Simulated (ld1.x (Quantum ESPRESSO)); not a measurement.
Nd: pseudopotential generation

System: neodymium (Nd, Z = 60), core [Kr] 4d10, reference valence 4f3 5s2 5p6 5d1 6s2 6p0, valence charge 14.
Method: ultrasoft potential, PBE, scalar-relativistic, made with ld1.x (Quantum ESPRESSO) 7.5.

## Input file
```
 &input
   title='Nd', zed=60., rel=1, dft='PBE', iswitch=3,
   config='[Xe] 4f3 5d1 6s2 6p0',
   nld=4, rlderiv=4.00, eminld=-5.0, emaxld=5.0, deld=0.02
 /
 &inputp
   pseudotype=3, tm=.true., lloc=-1, rcloc=2.00,
   nlcc=.false.,
   file_pseudopw='Nd.UPF', file_wfcaegen='ae.wfc', file_wfcncgen='nc.wfc', file_beta='beta', file_chi='chi', file_wfcusgen='us.wfc'
 /
8
5S  1  0   2.00   0.00  1.85  2.20  0.0
6S  2  0   2.00   0.00  1.85  2.20  0.0
5P  2  1   6.00   0.00  2.90  3.15  0.0
6P  3  1   0.00   0.00  2.90  3.15  0.0
5D  3  2   1.00   0.00  2.95  3.70  0.0
5D  3  2   0.00   0.15  2.95  3.70  0.0
4F  4  3   3.00   0.00  1.10  1.55  0.0
4F  4  3   0.00   0.05  1.10  1.55  0.0
 &test
   configts(1)='4f3 5s2 5p6 5d1 6s2 6p0'
 /
```

Launched with:
```bash
ld1.x < Nd.in > Nd.out
```

## Output
```
     Program LD1 v.7.5
     --------------------------- All-electron run ----------------------------

     Nd
     scalar relativistic calculation

     atomic number is 60.00
     dft =PBE   lsd =0 sic =0 latt =0  beta=0.20 tr2=1.0E-14
     Exchange-correlation= PBE
                           (   1   4   3   4   0   0   0)
     mesh =1257 r(mesh) = 100.04854 a.u. xmin = -7.00 dx = 0.01250
     1 Ry =  13.60569312 eV, c = 137.03599908

     n l     nl                  e(Ry)          e(Ha)          e(eV)
     1 0     1S 1( 2.00)     -3190.5578     -1595.2789    -43409.7509
     2 0     2S 1( 2.00)      -516.4572      -258.2286     -7026.7579
     2 1     2P 1( 6.00)      -461.7021      -230.8511     -6281.7773
     3 0     3S 1( 2.00)      -112.4884       -56.2442     -1530.4825
     3 1     3P 1( 6.00)       -95.2235       -47.6117     -1295.5817
     4 0     4S 1( 2.00)       -22.7709       -11.3855      -309.8143
     4 1     4P 1( 6.00)       -17.1055        -8.5528      -232.7328
     3 2     3D 1(10.00)       -71.2784       -35.6392      -969.7919
     5 0     5S 1( 2.00)        -3.2120        -1.6060       -43.7010
     5 1     5P 1( 6.00)        -1.8135        -0.9067       -24.6736
     4 2     4D 1(10.00)        -9.0499        -4.5249      -123.1296
     4 3     4F 1( 3.00)        -0.5075        -0.2537        -6.9043
     5 2     5D 1( 1.00)        -0.2149        -0.1075        -2.9240
     6 0     6S 1( 2.00)        -0.2844        -0.1422        -3.8690
     6 1     6P 1( 0.00)        -0.0986        -0.0493        -1.3416

     final scf error:  6.8E-15 reached in  34 iterations

     Etot =  -19247.841079 Ry,   -9623.920540 Ha, -261880.219007 eV

     Ekin =   20487.219379 Ry,   10243.609689 Ha,  278742.819812 eV
     Encl =  -46723.595340 Ry,  -23361.797670 Ha, -635706.899795 eV
     Eh   =    7432.138546 Ry,    3716.069273 Ha,  101119.396303 eV
     Exc  =    -443.603664 Ry,    -221.801832 Ha,   -6035.535327 eV

     normalization and overlap integrals

     s(1S/1S) =  1.000000  <r> =   0.0236  <r2> =    0.0008  r(max) =   0.0151
     s(2S/2S) =  1.000000  <r> =   0.1010  <r2> =    0.0120  r(max) =   0.0857
     s(2P/2P) =  1.000000  <r> =   0.0888  <r2> =    0.0096  r(max) =   0.0693
     s(3S/3S) =  1.000000  <r> =   0.2663  <r2> =    0.0810  r(max) =   0.2449
     s(3P/3P) =  1.000000  <r> =   0.2645  <r2> =    0.0811  r(max) =   0.2389
     s(4S/4S) =  1.000000  <r> =   0.6063  <r2> =    0.4146  r(max) =   0.5659
     s(4P/4P) =  1.000000  <r> =   0.6416  <r2> =    0.4678  r(max) =   0.5875
     s(3D/3D) =  1.000000  <r> =   0.2418  <r2> =    0.0688  r(max) =   0.1956
     s(5S/5S) =  1.000000  <r> =   1.4481  <r2> =    2.3564  r(max) =   1.3076
     s(5P/5P) =  1.000000  <r> =   1.6837  <r2> =    3.2162  r(max) =   1.4816
     s(4D/4D) =  1.000000  <r> =   0.7032  <r2> =    0.5733  r(max) =   0.6176
     s(4F/4F) =  1.000000  <r> =   1.0000  <r2> =    1.3213  r(max) =   0.6493
     s(5D/5D) =  1.000000  <r> =   2.8911  <r2> =   10.2026  r(max) =   2.0764
     s(6S/6S) =  1.000000  <r> =   4.2169  <r2> =   20.1664  r(max) =   3.5990
     s(6P/6P) =  1.000000  <r> =   5.8158  <r2> =   38.8981  r(max) =   4.7382

     ------------------------ End of All-electron run ------------------------

     --------------------- Generating US pseudopotential ---------------------

      Generating local potential from pseudized AE potential:
      Matching radius rcloc =   2.0000

      Local pseudo, rcloc= 1.975 Estimated cut-off energy=     6.42 Ry

      Wfc   5S  rcut= 1.832  Using Troullier-Martins method
      Wfc-us  5S rcutus= 2.183  Estimated cut-off energy=    11.42 Ry

      Wfc   6S  rcut= 1.832  Using Troullier-Martins method
      Wfc-us  6S rcutus= 2.183  Estimated cut-off energy=    22.57 Ry

      Wfc   5P  rcut= 2.874  Using Troullier-Martins method
      Wfc-us  5P rcutus= 3.176  Estimated cut-off energy=     8.75 Ry

      Wfc   6P  rcut= 2.874  Using Troullier-Martins method
      Wfc-us  6P rcutus= 3.176  Estimated cut-off energy=    16.40 Ry

      Wfc   5D  rcut= 2.947  Using Troullier-Martins method
      Wfc-us  5D rcutus= 3.690  Estimated cut-off energy=     8.54 Ry

      Wfc   5D  rcut= 2.947  Using Troullier-Martins method
      Wfc-us  5D rcutus= 3.690  Estimated cut-off energy=    13.12 Ry

      Wfc   4F  rcut= 1.111  Using Troullier-Martins method
      Wfc-us  4F rcutus= 1.538  Estimated cut-off energy=    67.20 Ry

      Wfc   4F  rcut= 1.111  Using Troullier-Martins method
      Wfc-us  4F rcutus= 1.538  Estimated cut-off energy=    76.33 Ry

     ------------------- End of pseudopotential generation -------------------

     --------------------------- All-electron run ----------------------------

     Nd
     scalar relativistic calculation

     atomic number is 60.00
     dft =PBE   lsd =0 sic =0 latt =0  beta=0.20 tr2=1.0E-14
     Exchange-correlation= PBE
                           (   1   4   3   4   0   0   0)
     mesh =1257 r(mesh) = 100.04854 a.u. xmin = -7.00 dx = 0.01250
     1 Ry =  13.60569312 eV, c = 137.03599908

     n l     nl                  e(Ry)          e(Ha)          e(eV)
     1 0     1S 1( 2.00)     -3190.5578     -1595.2789    -43409.7509
     2 0     2S 1( 2.00)      -516.4572      -258.2286     -7026.7579
     2 1     2P 1( 6.00)      -461.7021      -230.8511     -6281.7773
     3 0     3S 1( 2.00)      -112.4884       -56.2442     -1530.4825
     3 1     3P 1( 6.00)       -95.2235       -47.6117     -1295.5817
     4 0     4S 1( 2.00)       -22.7709       -11.3855      -309.8143
     4 1     4P 1( 6.00)       -17.1055        -8.5528      -232.7328
     3 2     3D 1(10.00)       -71.2784       -35.6392      -969.7919
     5 0     5S 1( 2.00)        -3.2120        -1.6060       -43.7010
     5 1     5P 1( 6.00)        -1.8135        -0.9067       -24.6736
     4 2     4D 1(10.00)        -9.0499        -4.5249      -123.1296
     4 3     4F 1( 3.00)        -0.5075        -0.2537        -6.9043
     5 2     5D 1( 1.00)        -0.2149        -0.1075        -2.9240
     6 0     6S 1( 2.00)        -0.2844        -0.1422        -3.8690
     6 1     6P 1( 0.00)        -0.0986        -0.0493        -1.3416

     final scf error:  6.8E-15 reached in  34 iterations

     Etot =  -19247.841079 Ry,   -9623.920540 Ha, -261880.219007 eV

     Ekin =   20487.219379 Ry,   10243.609689 Ha,  278742.819812 eV
     Encl =  -46723.595340 Ry,  -23361.797670 Ha, -635706.899795 eV
     Eh   =    7432.138546 Ry,    3716.069273 Ha,  101119.396303 eV
     Exc  =    -443.603664 Ry,    -221.801832 Ha,   -6035.535327 eV

     normalization and overlap integrals

     s(1S/1S) =  1.000000  <r> =   0.0236  <r2> =    0.0008  r(max) =   0.0151
     s(2S/2S) =  1.000000  <r> =   0.1010  <r2> =    0.0120  r(max) =   0.0857
     s(2P/2P) =  1.000000  <r> =   0.0888  <r2> =    0.0096  r(max) =   0.0693
     s(3S/3S) =  1.000000  <r> =   0.2663  <r2> =    0.0810  r(max) =   0.2449
     s(3P/3P) =  1.000000  <r> =   0.2645  <r2> =    0.0811  r(max) =   0.2389
     s(4S/4S) =  1.000000  <r> =   0.6063  <r2> =    0.4146  r(max) =   0.5659
     s(4P/4P) =  1.000000  <r> =   0.6416  <r2> =    0.4678  r(max) =   0.5875
     s(3D/3D) =  1.000000  <r> =   0.2418  <r2> =    0.0688  r(max) =   0.1956
     s(5S/5S) =  1.000000  <r> =   1.4481  <r2> =    2.3564  r(max) =   1.3076
     s(5P/5P) =  1.000000  <r> =   1.6837  <r2> =    3.2162  r(max) =   1.4816
     s(4D/4D) =  1.000000  <r> =   0.7032  <r2> =    0.5733  r(max) =   0.6176
     s(4F/4F) =  1.000000  <r> =   1.0000  <r2> =    1.3213  r(max) =   0.6493
     s(5D/5D) =  1.000000  <r> =   2.8911  <r2> =   10.2026  r(max) =   2.0764
     s(6S/6S) =  1.000000  <r> =   4.2169  <r2> =   20.1664  r(max) =   3.5990
     s(6P/6P) =  1.000000  <r> =   5.8158  <r2> =   38.8981  r(max) =   4.7382

     ------------------------ End of All-electron run ------------------------

     Computing logarithmic derivative in   4.00252

       Warning: n=2, l=1 expected 0 nodes, found 2
       Setting wfc to zero for this iteration
       (This warning will only be printed once per wavefunction)

       Zero norm: self consistency problem; state:  3 (l=  1, j=0.0)
       Zero norm: self consistency problem; state:  3 (l=  1, j=0.0)

       Warning: n=3, l=2 expected 0 nodes, found 1
       Setting wfc to zero for this iteration
       (This warning will only be printed once per wavefunction)

       Zero norm: self consistency problem; state:  3 (l=  1, j=0.0)

       Warning: n=4, l=3 expected 0 nodes, found 1
       Setting wfc to zero for this iteration
       (This warning will only be printed once per wavefunction)

       Zero norm: self consistency problem; state:  1 (l=  3, j=0.0)

       Warning: n=1, l=0 expected 0 nodes, found 1
       Setting wfc to zero for this iteration
       (This warning will only be printed once per wavefunction)

       Zero norm: self consistency problem; state:  3 (l=  1, j=0.0)
       Zero norm: self consistency problem; state:  4 (l=  2, j=0.0)
       Zero norm: self consistency problem; state:  1 (l=  3, j=0.0)
       Zero norm: self consistency problem; state:  3 (l=  1, j=0.0)
       Zero norm: self consistency problem; state:  4 (l=  2, j=0.0)
       Zero norm: self consistency problem; state:  3 (l=  1, j=0.0)
       Zero norm: self consistency problem; state:  3 (l=  1, j=0.0)
       Zero norm: self consistency problem; state:  4 (l=  2, j=0.0)

       Warning: n=2, l=0 expected 1 nodes, found 4
       Setting wfc to zero for this iteration
       (This warning will only be printed once per wavefunction)

       Zero norm: self consistency problem; state:  5 (l=  0, j=0.0)

 %%%%%%%%%%%%%%%%%%%%%%%%%%%%%%%%%%%%%%%%%%%%%%%%%%%%%%%%%%%%%%%%%%%%%%%%%%%%%%
     Error in routine chargeps (1):
     negative rho
 %%%%%%%%%%%%%%%%%%%%%%%%%%%%%%%%%%%%%%%%%%%%%%%%%%%%%%%%%%%%%%%%%%%%%%%%%%%%%%

     stopping ...
```

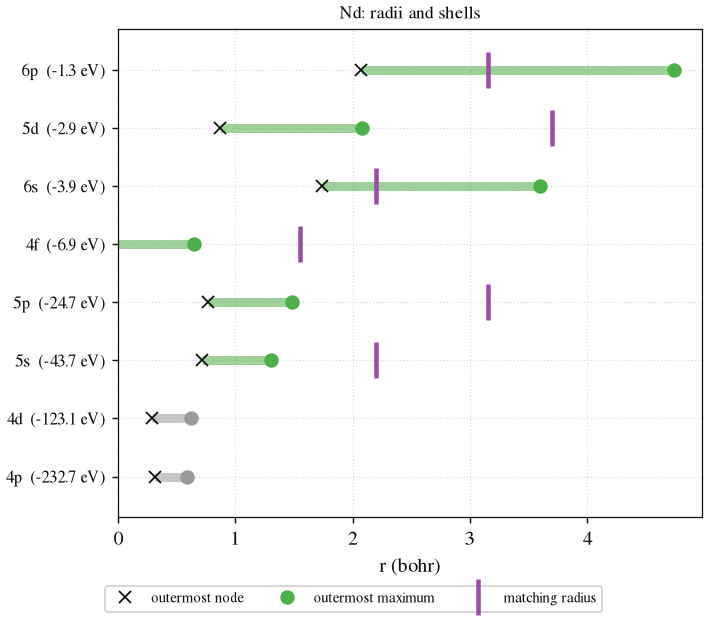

**Figure 1.** Outer shells of the all-electron reference atom: each bar runs from the outermost node (or the nucleus) to the outermost maximum of u(r); the tick is the radius chosen for the pseudo-wave. Shells without a tick have no pseudo-wave of their own. Levels, nodes and maxima are from ld1.x, scalar-relativistic.

- Radii against the shells: 5s: 2.20 bohr, outside the maximum; 5p: 3.15 bohr, outside the maximum; 4f: 1.55 bohr, outside the maximum; 6s: 2.20 bohr, between node and maximum; 5d: 3.70 bohr, outside the maximum; 6p: 3.15 bohr, between node and maximum.

## Outcome

| quantity | value |
| --- | --- |
| outcome | ended with an error |
| hardware | 1 CPU thread, shared host |
| wall time | 0.92 s |

## What went wrong

The generator stopped with the message “chargeps: negative rho”. In words: the spherical valence density built from the smooth waves and the augmentation charge turned negative at some radius.
